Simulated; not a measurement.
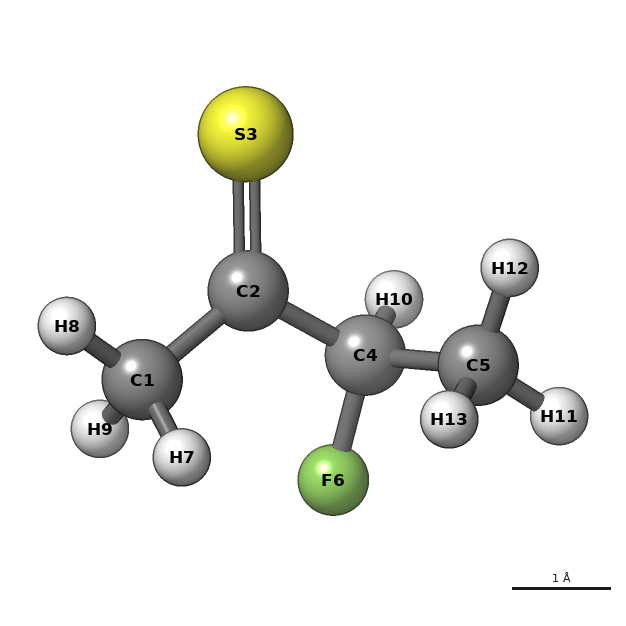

The view is orthographic, and the bar gives the scale. The computed structure is the end point of a PBE0-D4/def2-TZVP optimisation. No frequency run is at hand to confirm it as a minimum.

Write Cartesian coordinates in Å in the frame of the picture: x to the right, y up, z towards the viewer, origin at the mean of the atomic positions.

```xyz
13
C4H7FS
C   -1.75  -0.25   0.36
C   -0.67   0.66  -0.09
S   -0.69   2.27   0.10
C    0.53   0.00  -0.72
C    1.69  -0.10   0.25
F    0.20  -1.28  -1.15
H   -1.35  -1.05   0.99
H   -2.53   0.30   0.89
H   -2.19  -0.75  -0.51
H    0.83   0.57  -1.60
H    2.52  -0.62  -0.23
H    2.01   0.90   0.55
H    1.39  -0.66   1.15
```

The PBE0-D4/def2-TZVP relaxation behind this (13 atoms in its input) took 12 s of wall time on one NVIDIA H100 GPU, with 2 threads of AMD EPYC 7R13. The host and GPU were shared with other jobs. The program was a development build.
